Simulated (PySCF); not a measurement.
# Geometry relaxation, with input and output: C$_{4}$H$_{11}$InO

The run: geometry relaxation of C$_{4}$H$_{11}$InO (In(THF)H3). Method and program: PBE0-D3(BJ)/def2-SVP geometry optimisation, gas phase (PySCF 2.14.0).

It belongs to a series of runs on one base structure; here: donor: NH3 to THF.

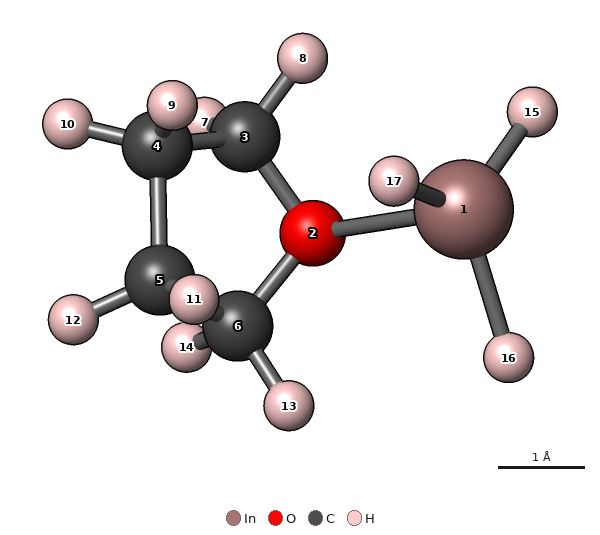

The input geometry (ball-and-stick view, seen at a tilt; atoms are numbered from 1 in the order of the input). Sticks mark near contacts. Bond lengths as drawn: C–C 1.42 to 1.62 Å, C–H 1.06 to 1.17 Å, C–O 1.38 to 1.42 Å, H–In 1.63 to 1.83 Å and In–O 2.35 Å.

**Input file**
```
{"job": {"xc": "PBE0", "basis": "def2-SVP", "d3": "d3bj", "grid": 1, "maxiter": 40, "shake": 0.03, "kind": "geom"}, "charge": 0, "multiplicity": 1}
In     0.267320     0.233950    -2.402380
O      0.563030     0.837780    -0.153050
C      1.179010    -0.208600     0.511530
C      0.232790    -1.127500     1.042740
C     -1.147410    -0.294020     0.930980
C     -0.607600     1.122810     0.593970
H      1.844830     0.219150     1.370940
H      1.967360    -0.666860    -0.183050
H      0.044150    -2.000560     0.477490
H      0.330620    -1.462230     2.103330
H     -1.809860    -0.639890     0.183230
H     -1.687730    -0.256600     1.911590
H     -1.356660     1.727290    -0.051020
H     -0.378710     1.687060     1.523440
H      1.835610     0.284440    -2.834650
H     -0.756220     1.711510    -2.724980
H     -0.549040    -1.168330    -2.239860
```

The first line tells a small driver script what to run in PySCF; the rest is the geometry in Å.

Hardware: 1 CPU thread, shared host.

Command:
```bash
OMP_NUM_THREADS=1 python <driver script> task.json out
```

**Log**
```
step   0  E = -423.88831281  max force = 0.118171
step   1  E = -423.91907766  max force = 0.028394
step   2  E = -423.92154353  max force = 0.005925
step   3  E = -423.92196661  max force = 0.003307
step   4  E = -423.92206845  max force = 0.002199
step   5  E = -423.92214358  max force = 0.001346
step   6  E = -423.92217643  max force = 0.000775
step   7  E = -423.92220302  max force = 0.000556
step   8  E = -423.92221768  max force = 0.000508
step   9  E = -423.92222563  max force = 0.000239
optimisation converged
```

**Trajectory as extended XYZ (Å, eV, eV/Å), 10 frames, from step=0 to step=9**
```
17
Properties=species:S:1:pos:R:3:forces:R:3 step=0 energy=-11534.58851
In    0.2673    0.2339   -2.4024   -1.2046   2.0827  -0.4941
O     0.5630    0.8378   -0.1530   -0.5945   0.8393  -0.3996
C     1.1790   -0.2086    0.5115    6.0766   0.9658   0.4052
C     0.2328   -1.1275    1.0427   -4.7385  -0.6203   2.0728
C    -1.1474   -0.2940    0.9310    1.7925   1.2050   2.3961
C    -0.6076    1.1228    0.5940   -2.0998  -0.0529  -0.6817
H     1.8448    0.2192    1.3709   -0.9964  -0.3440  -1.1386
H     1.9674   -0.6669   -0.1830   -1.0527   0.5064   0.5841
H     0.0442   -2.0006    0.4775    0.1956  -1.3636  -1.0067
H     0.3306   -1.4622    2.1033    0.4546   0.3897  -0.5803
H    -1.8099   -0.6399    0.1832   -0.7850  -0.6875  -1.1643
H    -1.6877   -0.2566    1.9116    0.2211  -0.1901  -0.6280
H    -1.3567    1.7273   -0.0510    1.3700  -0.7682   0.8618
H    -0.3787    1.6871    1.5234    0.2125  -0.0444  -0.3487
H     1.8356    0.2844   -2.8346    1.5161   0.0413  -0.3336
H    -0.7562    1.7115   -2.7250    0.3928  -0.5977   0.1377
H    -0.5490   -1.1683   -2.2399   -0.7603  -1.3615   0.3180
17
Properties=species:S:1:pos:R:3:forces:R:3 step=1 energy=-11535.42566
In    0.2613    0.3014   -2.4699    0.0824   0.0006  -0.1154
O     0.5561    0.8415   -0.1554   -0.2461  -0.0778  -0.1939
C     1.2174   -0.2050    0.5253    1.2422   0.0030   0.2668
C     0.1543   -1.1317    1.0616   -1.4601  -0.2230   0.1522
C    -1.1609   -0.2780    0.9930    0.7785   0.1405   0.0350
C    -0.6230    1.1013    0.5979   -0.2425  -0.1253   0.0153
H     1.8396    0.2267    1.3370   -0.2737   0.0470   0.0257
H     1.9511   -0.6541   -0.1617   -0.2207  -0.1184  -0.1286
H     0.0005   -2.0429    0.4646    0.2746   0.0689  -0.0822
H     0.3217   -1.4510    2.0968    0.3048   0.0087   0.0435
H    -1.8446   -0.6639    0.2255   -0.0022  -0.0167  -0.0080
H    -1.6870   -0.2447    1.9568   -0.0541  -0.0208  -0.0427
H    -1.2986    1.6876   -0.0312   -0.0761   0.1184  -0.0803
H    -0.3456    1.6974    1.4830    0.0034   0.0403   0.0533
H     1.9652    0.3854   -2.8908   -0.2409  -0.0884   0.0846
H    -0.7692    1.6704   -2.7232   -0.0643   0.1103  -0.0575
H    -0.5666   -1.2410   -2.2492    0.1949   0.1327   0.0323
17
Properties=species:S:1:pos:R:3:forces:R:3 step=2 energy=-11535.49276
In    0.2556    0.3281   -2.4898   -0.0438   0.1044   0.0210
O     0.5524    0.8262   -0.1593   -0.0110  -0.1091  -0.1291
C     1.2276   -0.2185    0.5360    0.1689   0.0579   0.0323
C     0.1334   -1.1344    1.0745   -0.3047  -0.1975   0.0545
C    -1.1502   -0.2738    1.0011    0.1367  -0.0873  -0.0810
C    -0.6291    1.0977    0.5905    0.1117  -0.0249   0.0226
H     1.8244    0.2233    1.3500   -0.0219   0.1024   0.0917
H     1.9338   -0.6914   -0.1580   -0.0459  -0.0542  -0.0988
H     0.0239   -2.0472    0.4677    0.0415   0.1139   0.0030
H     0.3469   -1.4533    2.1030    0.0719  -0.0070   0.0384
H    -1.8326   -0.6693    0.2331    0.0098   0.0340   0.0688
H    -1.6847   -0.2367    1.9581   -0.0865  -0.0026   0.0217
H    -1.3017    1.6831   -0.0460   -0.0640   0.0322  -0.0441
H    -0.3503    1.7043    1.4701   -0.0094   0.0359   0.0118
H     1.9533    0.3772   -2.8800   -0.0923  -0.0255   0.0090
H    -0.7903    1.6998   -2.7490    0.0475  -0.0161  -0.0318
H    -0.5410   -1.2157   -2.2418    0.0915   0.0434   0.0100
17
Properties=species:S:1:pos:R:3:forces:R:3 step=3 energy=-11535.50428
In    0.2539    0.3527   -2.5027   -0.0333   0.0647   0.0438
O     0.5506    0.8108   -0.1682   -0.0475  -0.1700  -0.0062
C     1.2276   -0.2286    0.5401   -0.0218   0.0612   0.0015
C     0.1253   -1.1411    1.0935    0.1294  -0.0597   0.0254
C    -1.1479   -0.2795    1.0141   -0.0412  -0.0137  -0.0302
C    -0.6281    1.0878    0.5845    0.0528   0.0684  -0.0197
H     1.8181    0.2323    1.3516    0.0012  -0.0054  -0.0159
H     1.9182   -0.7163   -0.1614    0.0052  -0.0062   0.0163
H     0.0267   -2.0525    0.4873   -0.0238   0.0343  -0.0074
H     0.3604   -1.4542    2.1212   -0.0180   0.0089  -0.0082
H    -1.8335   -0.6801    0.2532   -0.0021   0.0168   0.0238
H    -1.6907   -0.2311    1.9681   -0.0185   0.0125  -0.0083
H    -1.3057    1.6661   -0.0580   -0.0178  -0.0191   0.0176
H    -0.3481    1.7082    1.4554   -0.0121   0.0077  -0.0102
H     1.9425    0.3942   -2.8927    0.0247  -0.0116  -0.0154
H    -0.7773    1.7245   -2.7750   -0.0031   0.0268  -0.0185
H    -0.5207   -1.1938   -2.2506    0.0260  -0.0154   0.0115
17
Properties=species:S:1:pos:R:3:forces:R:3 step=4 energy=-11535.50705
In    0.2533    0.3667   -2.5071   -0.0242   0.0718   0.0216
O     0.5470    0.7974   -0.1737   -0.0282  -0.1131  -0.0101
C     1.2280   -0.2352    0.5408   -0.0899   0.0437   0.0033
C     0.1265   -1.1452    1.1041    0.1107   0.0346   0.0016
C    -1.1473   -0.2824    1.0201   -0.0361  -0.0029   0.0156
C    -0.6292    1.0822    0.5791    0.0352   0.0282  -0.0026
H     1.8175    0.2346    1.3474    0.0190  -0.0138  -0.0125
H     1.9155   -0.7295   -0.1588    0.0135   0.0061   0.0189
H     0.0257   -2.0568    0.5004   -0.0230  -0.0044  -0.0091
H     0.3652   -1.4518    2.1328   -0.0264   0.0011  -0.0076
H    -1.8357   -0.6860    0.2644   -0.0010  -0.0060  -0.0035
H    -1.6928   -0.2242    1.9725    0.0079  -0.0003  -0.0016
H    -1.3121    1.6531   -0.0646    0.0029  -0.0151   0.0049
H    -0.3490    1.7107    1.4441   -0.0020   0.0037  -0.0103
H     1.9420    0.4044   -2.9009    0.0254  -0.0044  -0.0135
H    -0.7725    1.7454   -2.7844    0.0132  -0.0095  -0.0007
H    -0.5106   -1.1841   -2.2558    0.0030  -0.0197   0.0056
17
Properties=species:S:1:pos:R:3:forces:R:3 step=5 energy=-11535.50909
In    0.2557    0.3868   -2.5151    0.0245   0.0190  -0.0065
O     0.5398    0.7789   -0.1831   -0.0157  -0.0548  -0.0010
C     1.2245   -0.2429    0.5406   -0.0584   0.0059   0.0069
C     0.1278   -1.1483    1.1188    0.0469   0.0692  -0.0242
C    -1.1472   -0.2864    1.0315   -0.0312   0.0190   0.0244
C    -0.6319    1.0733    0.5710   -0.0100   0.0095   0.0153
H     1.8167    0.2368    1.3390    0.0202  -0.0056  -0.0033
H     1.9107   -0.7448   -0.1547    0.0135   0.0040   0.0085
H     0.0200   -2.0627    0.5212   -0.0013  -0.0266   0.0000
H     0.3682   -1.4448    2.1495   -0.0081  -0.0124  -0.0026
H    -1.8395   -0.6986    0.2845   -0.0025  -0.0104  -0.0162
H    -1.6904   -0.2166    1.9846    0.0214  -0.0014   0.0040
H    -1.3206    1.6335   -0.0756    0.0092  -0.0054  -0.0054
H    -0.3489    1.7143    1.4256    0.0004   0.0013  -0.0024
H     1.9460    0.4222   -2.9133    0.0062   0.0012  -0.0035
H    -0.7612    1.7701   -2.7907   -0.0033  -0.0022   0.0080
H    -0.4981   -1.1711   -2.2736   -0.0118  -0.0104  -0.0019
17
Properties=species:S:1:pos:R:3:forces:R:3 step=6 energy=-11535.50999
In    0.2604    0.3968   -2.5218    0.0309  -0.0047  -0.0139
O     0.5340    0.7677   -0.1886   -0.0164  -0.0138  -0.0043
C     1.2214   -0.2470    0.5401   -0.0084   0.0030   0.0123
C     0.1283   -1.1487    1.1268   -0.0076   0.0398  -0.0178
C    -1.1488   -0.2879    1.0398   -0.0028   0.0046   0.0063
C    -0.6356    1.0682    0.5664   -0.0089   0.0045   0.0181
H     1.8169    0.2379    1.3333    0.0051  -0.0009  -0.0039
H     1.9082   -0.7526   -0.1522    0.0005   0.0005   0.0013
H     0.0174   -2.0669    0.5349    0.0037  -0.0152   0.0040
H     0.3708   -1.4402    2.1583   -0.0005  -0.0121   0.0012
H    -1.8440   -0.7063    0.2986    0.0000  -0.0066  -0.0063
H    -1.6866   -0.2115    1.9953    0.0170  -0.0008   0.0050
H    -1.3263    1.6224   -0.0831    0.0071  -0.0026  -0.0082
H    -0.3503    1.7167    1.4144   -0.0002   0.0018  -0.0006
H     1.9523    0.4327   -2.9189   -0.0056   0.0044   0.0022
H    -0.7544    1.7833   -2.7894   -0.0030  -0.0048   0.0091
H    -0.4920   -1.1651   -2.2938   -0.0109   0.0029  -0.0046
17
Properties=species:S:1:pos:R:3:forces:R:3 step=7 energy=-11535.51071
In    0.2673    0.4046   -2.5296    0.0243  -0.0186  -0.0097
O     0.5277    0.7582   -0.1936   -0.0164   0.0067  -0.0023
C     1.2179   -0.2502    0.5396    0.0286  -0.0001   0.0031
C     0.1280   -1.1487    1.1340   -0.0247   0.0005  -0.0015
C    -1.1501   -0.2891    1.0483    0.0047  -0.0045  -0.0087
C    -0.6400    1.0638    0.5624    0.0018   0.0026   0.0102
H     1.8163    0.2397    1.3276   -0.0035   0.0040   0.0018
H     1.9043   -0.7589   -0.1505   -0.0046  -0.0036  -0.0039
H     0.0150   -2.0709    0.5480    0.0056   0.0009   0.0018
H     0.3735   -1.4365    2.1658    0.0037  -0.0055   0.0008
H    -1.8487   -0.7139    0.3136   -0.0020   0.0013   0.0046
H    -1.6804   -0.2070    2.0072    0.0040   0.0018   0.0036
H    -1.3322    1.6120   -0.0903   -0.0004  -0.0014  -0.0058
H    -0.3526    1.7195    1.4041   -0.0025   0.0017   0.0002
H     1.9604    0.4433   -2.9215   -0.0071   0.0056   0.0043
H    -0.7473    1.7931   -2.7856   -0.0045  -0.0002   0.0050
H    -0.4875   -1.1595   -2.3193   -0.0071   0.0088  -0.0037
17
Properties=species:S:1:pos:R:3:forces:R:3 step=8 energy=-11535.51111
In    0.2728    0.4078   -2.5345    0.0111  -0.0141  -0.0028
O     0.5236    0.7534   -0.1964   -0.0123   0.0097  -0.0001
C     1.2161   -0.2517    0.5391    0.0261   0.0026  -0.0014
C     0.1277   -1.1488    1.1377   -0.0180  -0.0160   0.0082
C    -1.1509   -0.2899    1.0536    0.0090  -0.0077  -0.0101
C    -0.6432    1.0612    0.5603    0.0094   0.0026   0.0003
H     1.8156    0.2413    1.3245   -0.0057   0.0029   0.0008
H     1.9017   -0.7624   -0.1505   -0.0050  -0.0025  -0.0022
H     0.0143   -2.0730    0.5547    0.0022   0.0071  -0.0023
H     0.3759   -1.4351    2.1694    0.0018  -0.0005   0.0003
H    -1.8526   -0.7179    0.3237   -0.0029   0.0021   0.0073
H    -1.6763   -0.2040    2.0149   -0.0013   0.0018   0.0012
H    -1.3366    1.6054   -0.0945   -0.0018  -0.0015  -0.0020
H    -0.3551    1.7214    1.3982   -0.0032   0.0016  -0.0001
H     1.9667    0.4507   -2.9202   -0.0030   0.0044   0.0034
H    -0.7428    1.7973   -2.7825   -0.0028   0.0009   0.0009
H    -0.4853   -1.1563   -2.3371   -0.0035   0.0068  -0.0015
17
Properties=species:S:1:pos:R:3:forces:R:3 step=9 energy=-11535.51132
In    0.2768    0.4093   -2.5372    0.0006  -0.0044   0.0012
O     0.5209    0.7511   -0.1979   -0.0046   0.0038   0.0027
C     1.2151   -0.2521    0.5387    0.0105   0.0008  -0.0040
C     0.1276   -1.1493    1.1395   -0.0036  -0.0123   0.0079
C    -1.1511   -0.2907    1.0569    0.0034  -0.0032  -0.0049
C    -0.6454    1.0596    0.5590    0.0077   0.0002  -0.0039
H     1.8147    0.2427    1.3229   -0.0029   0.0015   0.0008
H     1.8999   -0.7637   -0.1511   -0.0007  -0.0007   0.0001
H     0.0140   -2.0738    0.5571    0.0003   0.0062  -0.0044
H     0.3776   -1.4354    2.1709    0.0003   0.0010  -0.0009
H    -1.8553   -0.7206    0.3306   -0.0032   0.0011   0.0048
H    -1.6733   -0.2025    2.0197   -0.0021   0.0014   0.0001
H    -1.3401    1.6007   -0.0970   -0.0020  -0.0010   0.0000
H    -0.3575    1.7228    1.3947   -0.0028   0.0009   0.0000
H     1.9715    0.4562   -2.9169    0.0007   0.0021   0.0017
H    -0.7398    1.7992   -2.7816   -0.0006   0.0001  -0.0015
H    -0.4840   -1.1541   -2.3479   -0.0010   0.0023   0.0002
```

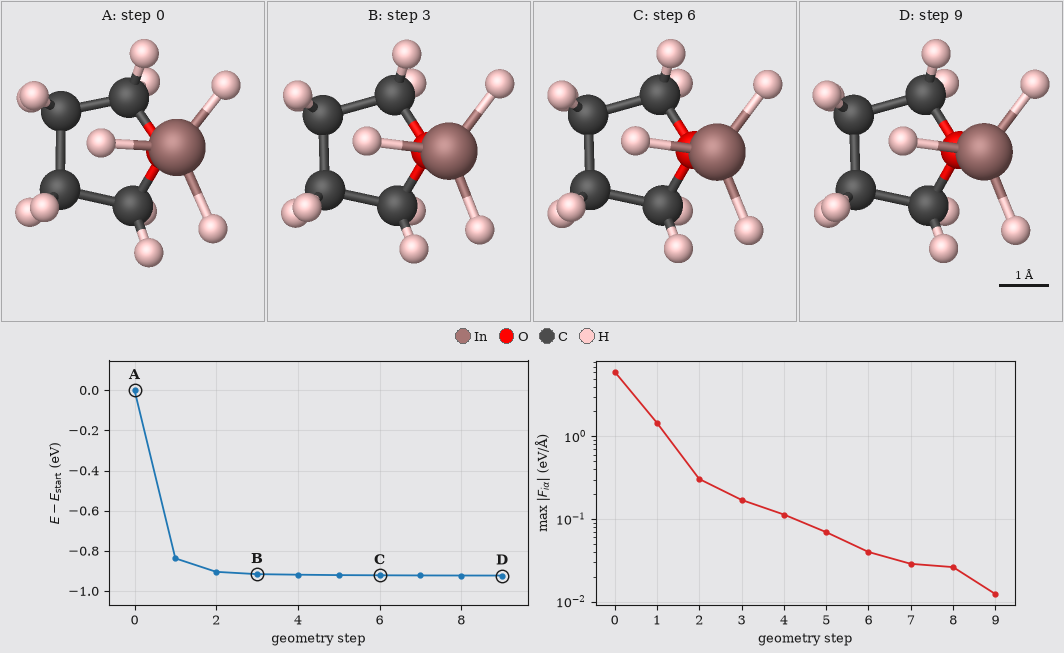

Frames of the relaxation (ball-and-stick view, seen at a tilt) above the curves, on which the letters mark them (steps are counted from 0).

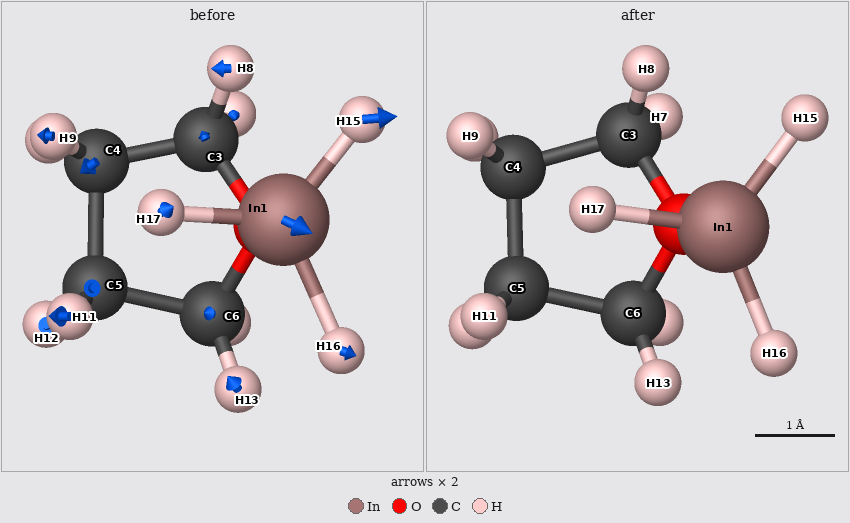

Before (left) and after (right) the relaxation, at one scale (ball-and-stick view, seen at a tilt). The blue arrows give the displacements, magnified 2 times. H15 moves most after the best rigid fit: 0.23 Å. Largest moves by element: H 0.23 Å, In 0.22 Å, C 0.15 Å, O 0.11 Å. Among the contacts that change: In1–H17 1.631 → 1.749 Å, C3–C4 1.422 → 1.532 Å, In1–H15 1.628 → 1.737 Å, In1–H16 1.826 → 1.739 Å. Among the angles that change: In1–O2–C3 108.8° → 117.2°, C3–C4–H10 119.4° → 111.0°, C5–C4–H9 103.7° → 110.8°. The energy falls by 0.923 eV in 9 geometry steps. The largest force component goes from 6.1 to 0.012 eV/Å. (Atoms are counted from 1 in the order of the input.)

**Summary**

```json
{"quantity": "outcome", "value": "converged"}
{"quantity": "total energy", "value": "−423.922226 hartree"}
{"quantity": "dipole moment", "value": "4.21 D"}
{"quantity": "point group", "value": "C1"}
{"quantity": "wall time", "value": "2 min"}
{"quantity": "peak memory", "value": "0.62 GiB"}
```

Hardware: one thread of Arm Neoverse V1. The machine was shared with other jobs.
